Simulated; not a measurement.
# Electronic density of states of glassy Ga₂O₃

Glassy Ga₂O₃. The cell has 130 atoms. It was melted and quenched with a classical force field, with Fe in place of Ga, then relaxed with the functional used here. A PBE calculation by the program (a plane-wave cutoff of 420 eV and the Γ point alone). The curves show what each element contributes.

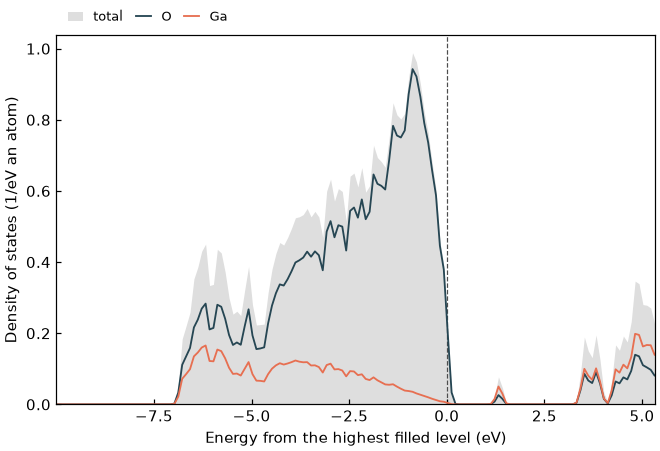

Filled and empty levels are 1.3 eV apart. Only the Γ point was run; other k-points may narrow this a little. The uppermost 1.5 eV of filled states are almost all O p. The lone peak at 1.3 eV is a single level: the Γ point catches only the bottom of that band, and more k-points would fill the empty stretch above it. Gaps from PBE are as a rule too small. Another cell of the same composition would give somewhat different levels, above all at the edges of the gap, where single levels can stand apart from the rest.

Run time: 62 s on 4 threads of Arm Neoverse V1, shared host (SCF and DOS, PBE, Ga2O3, 130 atoms, k-mesh 1×1×1, cutoff 420 eV).
